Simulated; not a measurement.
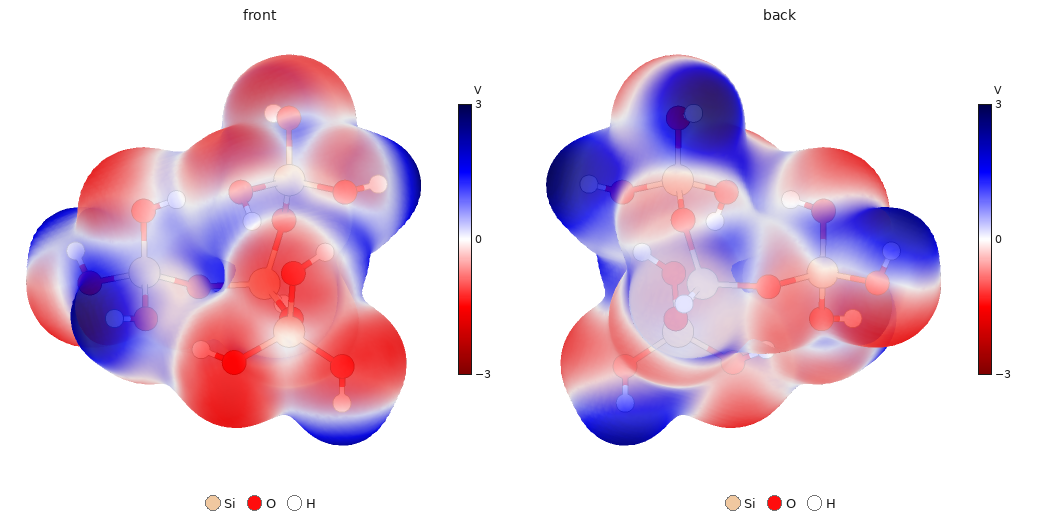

The picture shows: H$_{10}$O$_{12}$Si$_{4}$ (SMILES [SiH](O[Si](O)(O)O)(O[Si](O)(O)O)O[Si](O)(O)O). The molecular electrostatic potential painted on the density surface at 0.002 e/bohr³, seen from the front and from behind; the colour scale runs from red (negative) to blue (positive).

Method: DFT PBE, Gaussian basis def2-SVP.

```xyz
26

Si   -0.4795    1.0324    1.1388
O    -0.4830    2.1784   -0.0584
Si   -1.1339    2.5960   -1.5494
O    -0.8932    1.3033   -2.6050
O    -2.7320    2.9364   -1.4292
O    -0.2872    3.8734   -2.1757
O    -2.0256    0.5991    1.5531
Si   -3.4455   -0.0927    1.0345
O    -4.1143    1.1165    0.0618
O    -3.2178   -1.5260    0.2559
O    -4.4979   -0.3402    2.2893
O     0.3598   -0.3217    0.6020
Si    0.3434   -1.1296   -0.8558
O     1.2660   -0.3427   -2.0166
O     0.9235   -2.6571   -0.6089
O    -1.1932   -1.1346   -1.5131
H     0.2168    1.5568    2.3365
H     0.0499    1.0282   -2.6998
H    -3.2684    2.3386   -0.8442
H    -0.4481    4.7227   -1.7301
H    -5.0078    0.9122   -0.2688
H    -2.5331   -1.5029   -0.4681
H    -4.4739   -1.2450    2.6457
H     2.2245   -0.3097   -1.8511
H     0.8771   -2.9608    0.3141
H    -1.3275   -0.3014   -2.0565
```

> Describe the electrostatic potential map.

The most negative region (about −1.5 V, or −35 kcal/mol for a unit charge) lies over O5, the most positive (about +2.8 V, or +65 kcal/mol for a unit charge) over H24 and H25. O5 is a likely acceptor of a hydrogen bond.

The PBE relaxation behind this (26 atoms in its input) took 7.5 min on 4 threads of Intel Xeon 6975P-C (Granite Rapids), with a peak memory of 0.75 GiB. Command: `dft run input.yaml --threads 4 --pin off --max-ram 10240MiB --backend cpu --events-out ev --progress --plain --runs-dir out`. The host was shared, so the time is rough. The program was a development build.
